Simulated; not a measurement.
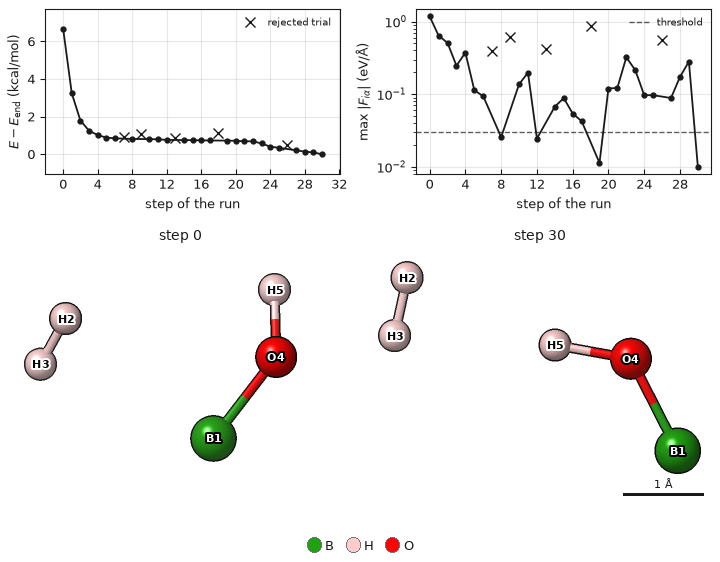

First and last geometry of a relaxation of BH3O, with the history of the run. A ball-and-stick model, seen face on.

The run was meant to prepare an end point of a later path (reaction) calculation, from a guessed geometry; whether the relaxed structure still is that end point isn't judged here.

The calculation used RKS BLYP-D4/def2-TZVP. (no spin polarisation; force threshold 0.03 eV/Å; at most 50 steps)

> Did the run converge, and what did it change?

It converged. The atom that moves furthest after the best rigid fit is B1 (1.34 Å). By element the largest moves are B 1.34 Å, H 1.23 Å, O 0.16 Å. Some distances before and after: H2–H3 0.710 → 0.750 Å, B1–O4 1.311 → 1.303 Å. The energy falls by 6.67 kcal/mol in 25 accepted moves (30 points after the start). The largest force component goes from 1.2 to 0.01 eV/Å. The line search rejected the trial steps at points 7, 9, 13, 18, 26 of the run, counted from 0. The forces were under the threshold at step 8 (counted from 0), but the run went on from there. The run took 32 s on 1 thread of Arm Neoverse V1, with other jobs on the host, peak memory 0.1 GiB.

```csv
step,"E − E(0), kcal/mol","largest force component, eV/Å",note
0,0.00,1.1831,
1,-3.43,0.6407,
2,-4.88,0.5097,
3,-5.42,0.2468,
4,-5.65,0.3739,
5,-5.78,0.1135,
6,-5.82,0.0936,
7,-5.77,0.3917,rejected
8,-5.86,0.0256,
9,-5.57,0.6158,rejected
10,-5.86,0.1368,
11,-5.88,0.1982,
12,-5.91,0.0245,
13,-5.81,0.4253,rejected
14,-5.92,0.0672,
15,-5.92,0.0885,
16,-5.93,0.0542,
17,-5.94,0.0426,
18,-5.54,0.8643,rejected
19,-5.94,0.0113,
21,-5.98,0.1225,
22,-5.98,0.3224,
23,-6.10,0.2147,
24,-6.27,0.0971,
25,-6.33,0.0969,
26,-6.16,0.5664,rejected
27,-6.45,0.0886,
28,-6.53,0.1730,
29,-6.57,0.2811,
30,-6.67,0.0100,
```

Limits of the set-up: the start holds two separate molecules, 2.4 Å apart at their closest, whose relative position is a soft coordinate.
